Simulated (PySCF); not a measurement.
# NMR shielding calculation, with input and output: C$_{4}$H$_{4}$F$_{2}$S

System: C$_{4}$H$_{4}$F$_{2}$S.
Method: GIAO PBE0/pcSseg-1 NMR shielding, non-relativistic, gas phase (PySCF 2.14.0).

The geometry comes from this level: GFN2-xTB, NEB image 4 of 0 to 8. It belongs to a series of runs on one base structure; here: NEB image 4 of 0 to 8. Figures and captions count atoms from 1; the log counts them from 0 in places.

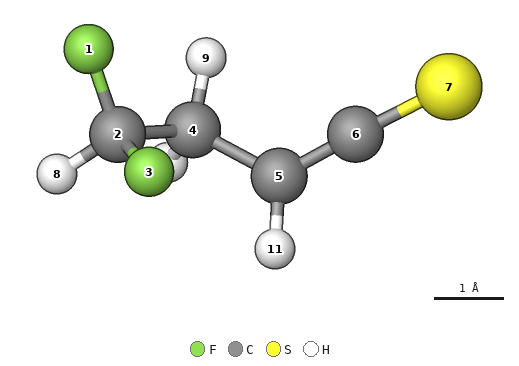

**Figure 1.** The structure as given in the input (ball-and-stick view, seen on its broad side; atoms are numbered from 1 in the order of the input). Bond lengths as drawn: C–C 1.30 to 1.54 Å, C–F 1.35 Å, C–H 1.08 to 1.10 Å and C–S 1.55 Å.

## Input file
```
{"job": {"kind": "nmr", "xc": "PBE0", "basis": "pcSseg-1", "pop": false}, "charge": 0, "multiplicity": 1}
F     -1.383400     1.717300    -0.914700
C     -1.286600     0.669700    -0.060800
F     -0.854700     1.185400     1.113800
C     -0.314100    -0.388400    -0.617400
C      0.801800    -0.672700     0.351700
C      2.046200    -0.348800     0.165300
S      3.551700    -0.029200    -0.052200
H     -2.306600     0.289300     0.106700
H      0.095300    -0.005800    -1.553500
H     -0.862700    -1.309200    -0.827200
H      0.518600    -1.104800     1.302200
```

The first line tells a small driver script what to run in PySCF; the rest is the geometry in Å.

Launched with:
```bash
OMP_NUM_THREADS=1 python <driver script> task.json out
```

## Log
```
coarse grid: 10624 points
cycle   1  E = -751.9546132793  dE =  1.012e+00  |g| = 6.781e-01  |ddm| = 3.173e+00
cycle   2  E = -751.8863627626  dE =  6.825e-02  |g| = 9.724e-01  |ddm| = 9.469e-01
cycle   3  E = -752.0336579163  dE = -1.473e-01  |g| = 5.235e-02  |ddm| = 5.485e-01
cycle   4  E = -752.0339367304  dE = -2.788e-04  |g| = 3.703e-02  |ddm| = 7.614e-02
cycle   5  E = -752.0342388430  dE = -3.021e-04  |g| = 1.564e-02  |ddm| = 4.523e-02
cycle   6  E = -752.0343075424  dE = -6.870e-05  |g| = 3.354e-03  |ddm| = 1.857e-02
cycle   7  E = -752.0343100716  dE = -2.529e-06  |g| = 9.958e-04  |ddm| = 3.561e-03
final grid: 101280 points
cycle   8  E = -752.0916229244  dE = -2.584e-05  |g| = 9.290e-03  |ddm| = 2.500e-02
cycle   9  E = -752.0915597684  dE =  6.316e-05  |g| = 1.758e-02  |ddm| = 2.313e-02
cycle  10  E = -752.0916434388  dE = -8.367e-05  |g| = 1.981e-03  |ddm| = 1.754e-02
cycle  11  E = -752.0916445261  dE = -1.087e-06  |g| = 3.732e-04  |ddm| = 2.087e-03
cycle  12  E = -752.0916445456  dE = -1.956e-08  |g| = 1.239e-04  |ddm| = 3.353e-04
cycle  13  E = -752.0916445478  dE = -2.165e-09  |g| = 3.546e-05  |ddm| = 9.504e-05
cycle  14  E = -752.0916445481  dE = -2.569e-10  |g| = 1.559e-05  |ddm| = 3.773e-05
```

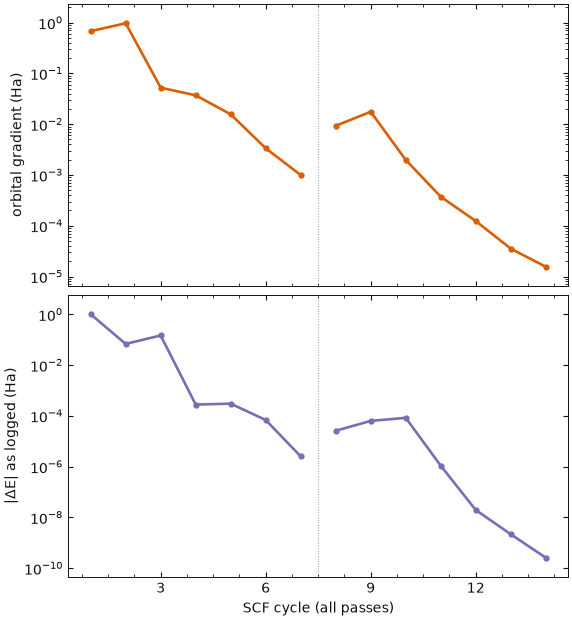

**Figure 2.** Convergence of the self-consistent field: orbital gradient and size of the energy change against the SCF cycle. The dotted line marks the change from a coarse to the final integration grid. The first 7 cycles use a coarse grid, the final grid takes over at cycle 8, and the field converges after 14 cycles in all.

```
converged SCF energy = -752.0916445481

GIAO shielding tensors (ppm)
atom      isotropic    diamagn.    paramagn.     s11        s22        s33       span
  0 F      287.291     471.694    -184.402    189.467    326.985    345.422    155.955
  1 C       66.490     236.294    -169.804     44.357     66.434     88.680     44.322
  2 F      300.141     474.377    -174.236    200.214    316.135    384.074    183.860
  3 C      150.872     249.692     -98.820    131.977    140.733    179.906     47.929
  4 C      123.092     258.050    -134.958     27.847    154.703    186.727    158.879
  5 C      -83.374     263.540    -346.914   -195.079    -58.636      3.593    198.672
  6 S      129.956    1056.693    -926.737   -282.186     63.949    608.107    890.293
  7 H       25.599      27.280      -1.682     23.317     23.824     29.654      6.337
  8 H       28.793      30.392      -1.599     25.198     28.433     32.748      7.551
  9 H       28.878      29.637      -0.759     23.835     27.951     34.848     11.013
 10 H       26.884      29.589      -2.705     24.065     26.336     30.251      6.186
```

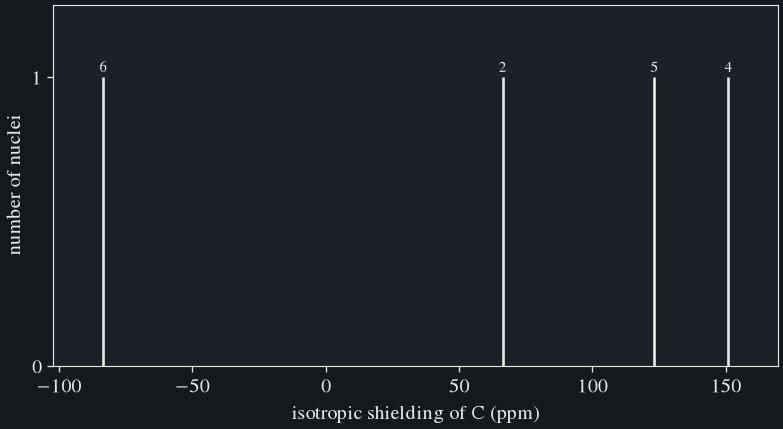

**Figure 3.** Isotropic shieldings of the carbon nuclei in this fixed geometry, labelled by atom number; shielding grows to the right, so chemical shift grows to the left. The least shielded is C6 (−83.4 ppm), the most shielded C4 (150.9 ppm).

## Results in brief

```csv
quantity,value
outcome,converged
total energy,−752.091645 hartree
HOMO,−6.56 eV
LUMO,−2.29 eV
dipole moment,2.60 D
"isotropic shielding, F",287.3 to 300.1 ppm
"isotropic shielding, C",−83.4 to 150.9 ppm
"isotropic shielding, S",130.0 ppm
"isotropic shielding, H",25.6 to 28.9 ppm
hardware,"1 CPU thread, shared host"
wall time,34 s
peak memory,0.73 GiB
```

Hardware used: one thread of Intel Xeon at 2.5 GHz. The machine was shared with other jobs.
